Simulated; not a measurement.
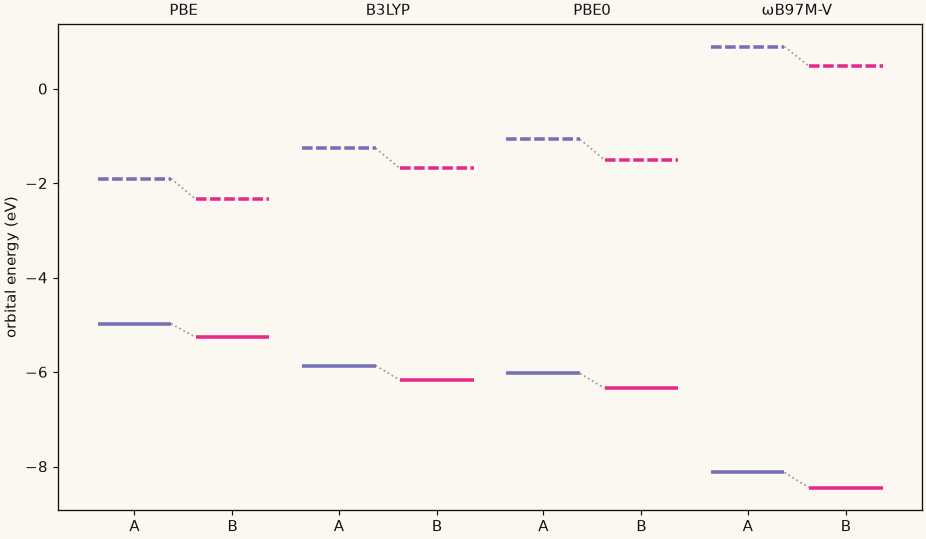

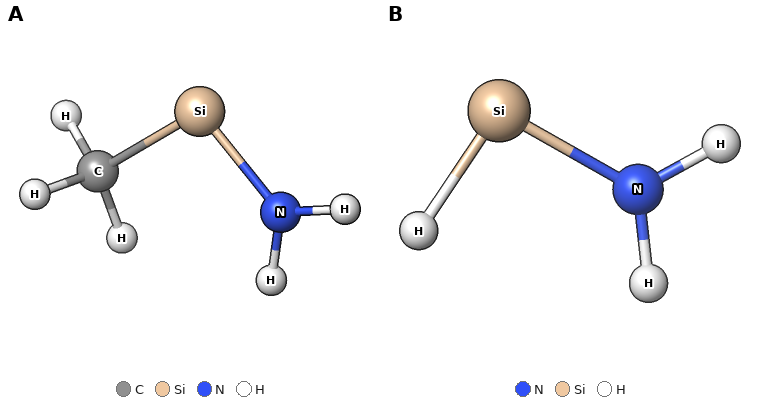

One change: A, CH₅NSi (SMILES C[Si]N), becomes B, SiNH₃ (SMILES N[SiH]). CH₃ on Si is replaced by H. HOMO (solid) and LUMO (dashed) computed in def2-TZVPP at PBE0-D4/def2-TZVP geometries, both minima by their frequencies, gas phase. Empty levels above zero depend strongly on the basis.

**What does the change do to HOMO and LUMO?**

PBE: the HOMO falls by 0.29 eV, the LUMO falls by 0.44 eV, and the separation goes from 3.07 to 2.93 eV. B3LYP: the HOMO falls by 0.31 eV, the LUMO falls by 0.43 eV, and the separation goes from 4.60 to 4.48 eV. PBE0: the HOMO falls by 0.31 eV, the LUMO falls by 0.44 eV, and the separation goes from 4.96 to 4.84 eV. ωB97M-V: the HOMO falls by 0.32 eV, the LUMO falls by 0.42 eV, and the separation goes from 9.02 to 8.93 eV.

**Do the functionals agree on the effect?**

They agree on the direction for both levels; the HOMO shift lies between −0.32 and −0.29 eV and the LUMO shift between −0.44 and −0.42 eV, while the separations themselves differ by up to 6.0 eV between functionals.
